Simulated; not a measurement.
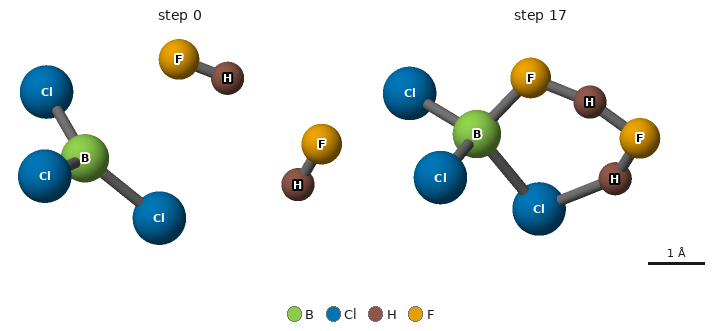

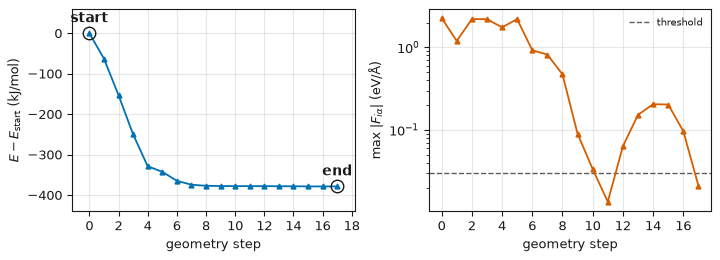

First and last geometry of a relaxation of BH2Cl3F2, with the history of the run. The picture is a ball-and-stick view, seen at a tilt.

The run was meant to prepare an end point of a later path (reaction) calculation, from a guessed geometry; whether the relaxed structure still is that end point isn't judged here.

The calculation used RKS B3LYP-D4/STO-3G.

Input
```yaml
crystal:
  periodic: [false, false, false]
  atoms:
    - { symbol: B, position_ang: [-0.264806, -1.553439, 0.305165] }
    - { symbol: Cl, position_ang: [1.418513, -0.832125, 0.341108] }
    - { symbol: Cl, position_ang: [-0.833149, -2.346221, -1.180504] }
    - { symbol: Cl, position_ang: [-1.198298, -1.642299, 1.815135] }
    - { symbol: H, position_ang: [-0.703053, 1.424203, -0.416616] }
    - { symbol: F, position_ang: [-1.404715, 0.775492, -0.381888] }
    - { symbol: H, position_ang: [1.786001, 1.72759, -0.127253] }
    - { symbol: F, position_ang: [1.199606, 2.4469, -0.355146] }
basis:
  gaussian: { orbitals: STO-3G }
hamiltonian:
  xc: b3lyp
  dispersion: d4
relax:
  f_tol: 0.03
  max_steps: 50
```

Launched with:
```bash
dft run input.yaml --threads 1 --pin off --max-ram 2048MiB --backend cpu --events-out ev --progress --plain --runs-dir out
```

What do the curves and the structures tell?

Answer. It converged. The energy falls by 378.6 kJ/mol in 17 geometry steps. The largest force component goes from 2.3 to 0.021 eV/Å. The forces were under the threshold at step 11 (counted from 0), but the run went on from there. The atom that moves furthest after the best rigid fit is F8 (0.85 Å). By element the largest moves are F 0.85 Å, H 0.80 Å, B 0.74 Å, Cl 0.65 Å. Near-neighbour distances that change, for instance: B1–F6 2.682 → 1.458 Å, H5–F8 2.161 → 1.120 Å, Cl2–H7 2.628 → 1.722 Å, H5–F6 0.956 → 1.173 Å. New bonds form: B1–F6 (2.68 → 1.46 Å), H5–F8 (2.16 → 1.12 Å). Bond angles that change, for instance: Cl2–B1–Cl4 119.1° → 108.1°, Cl2–B1–Cl3 119.1° → 110.1°, Cl3–B1–Cl4 121.3° → 117.0°. Cost: 48 s on 1 thread of Arm Neoverse V1, on a shared host, peak memory 0.11 GiB.

```json
{"step": "0", "E − E(0), kJ/mol": "0.00", "largest force component, eV/Å": "2.2723"}
{"step": "1", "E − E(0), kJ/mol": "-62.85", "largest force component, eV/Å": "1.1953"}
{"step": "2", "E − E(0), kJ/mol": "-152.91", "largest force component, eV/Å": "2.1985"}
{"step": "3", "E − E(0), kJ/mol": "-249.79", "largest force component, eV/Å": "2.1983"}
{"step": "4", "E − E(0), kJ/mol": "-328.67", "largest force component, eV/Å": "1.7493"}
{"step": "5", "E − E(0), kJ/mol": "-342.39", "largest force component, eV/Å": "2.1988"}
{"step": "6", "E − E(0), kJ/mol": "-364.51", "largest force component, eV/Å": "0.9239"}
{"step": "7", "E − E(0), kJ/mol": "-374.31", "largest force component, eV/Å": "0.8179"}
{"step": "8", "E − E(0), kJ/mol": "-376.89", "largest force component, eV/Å": "0.4723"}
{"step": "9", "E − E(0), kJ/mol": "-377.54", "largest force component, eV/Å": "0.0899"}
{"step": "10", "E − E(0), kJ/mol": "-377.77", "largest force component, eV/Å": "0.0337"}
{"step": "11", "E − E(0), kJ/mol": "-377.80", "largest force component, eV/Å": "0.0135"}
{"step": "12", "E − E(0), kJ/mol": "-377.86", "largest force component, eV/Å": "0.0633"}
{"step": "13", "E − E(0), kJ/mol": "-378.01", "largest force component, eV/Å": "0.1524"}
{"step": "14", "E − E(0), kJ/mol": "-378.17", "largest force component, eV/Å": "0.2051"}
{"step": "15", "E − E(0), kJ/mol": "-378.42", "largest force component, eV/Å": "0.2031"}
{"step": "16", "E − E(0), kJ/mol": "-378.51", "largest force component, eV/Å": "0.0968"}
{"step": "17", "E − E(0), kJ/mol": "-378.59", "largest force component, eV/Å": "0.0211"}
```

Limits of the set-up: STO-3G is a minimal basis, so the numbers are rough.
